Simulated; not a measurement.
The calculation's input:

```
crystal:
  lattice:
    - [3.8939028371, 0.0, 0.0]
    - [0.0, 3.8939028371, 0.0]
    - [0.0, 0.0, 10.9986681304]
  atoms:
    - { symbol: P, position: [0.0, 0.0, 0.2457075641] }
    - { symbol: Ga, position: [0.0, 0.5, 0.1227669783] }
    - { symbol: P, position: [0.5, 0.5, 0.0] }
    - { symbol: Ga, position: [0.5, 0.0, 0.8772330217] }
    - { symbol: P, position: [0.0, 0.0, 0.7542924359] }
    - { symbol: Ga, position: [0.0, 0.5, 0.631573043] }
    - { symbol: As, position: [0.5, 0.5, 0.5] }
    - { symbol: Ga, position: [0.5, 0.0, 0.368426957] }
kpoints:
  mp_grid: { grid: [6, 6, 2] }
  band_path:
    path:
      - [0.0, 0.0, 0.0]
      - [0.0, 0.5, 0.0]
      - [0.5, 0.5, 0.0]
      - [0.0, 0.0, 0.5]
      - [0.0, 0.5, 0.5]
      - [0.5, 0.5, 0.5]
    npoints: 1
hamiltonian:
  xc: pbe
scf:
  occupations: { method: fixed }
  n_extra_bands: 12
magnetization:
  noncollinear: true
  spin_orbit: true
output:
  forces: true
  stress: true
  eigenvalues: true
  write_density: true
  write_potential: true
  elf: true
  volumetric_format: npy
```

Run with:

```sh
dft run input.yaml --threads 4 --pin off --max-ram 6451MiB --backend cpu --events-out ev --progress --plain --runs-dir out
```

Below, planes, directions and counts refer to the conventional cell (a = 3.89 Å, b = 3.89 Å, c = 11.00 Å, α = 90.00°, β = 90.00°, γ = 90.00°).

Space group P-4m2; started from the ordered alloy on zincblende lattice prototype, which need not be the ambient phase; computed pressure about 3 GPa in this cell.

Level of theory: DFT, PBE with spin-orbit coupling, plane waves, PAW.

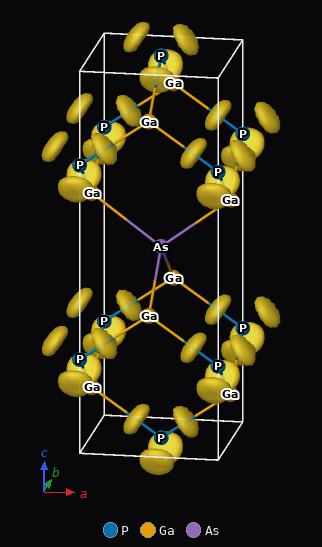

Ga4AsP3. Isosurface of the ELF at 0.85 (yellow), seen slightly off an axis. Only the valence region is drawn (cores and ρ < 0.01 e/Å³ removed). Sticks mark near contacts.

Core electrons are frozen (PAW), and the valence fields are smoothed inside the atomic spheres.

Where are the electrons localised?

The ELF exceeds this value in twelve lobes of the valence shell of P pointing towards Ga (polar bonds), counted in one cell of 8 atoms. Any copies at cell faces, edges or corners count once.

Values along some short contacts:
Ga–P (2.37 Å): the ELF peaks at about 0.90 in the valence shell of P, 0.9 Å from its nucleus, and is about 0.75 at the midpoint. Ga–As (2.43 Å): the ELF peaks at about 0.80 between the atoms (a covalent bond).

Run time: the run behind this (8 atoms in its input) took 58 s of wall time on 4 threads of Arm Neoverse V1, with a peak memory of 1.8 GiB. The host was shared, so the time is rough. The program was a development build.
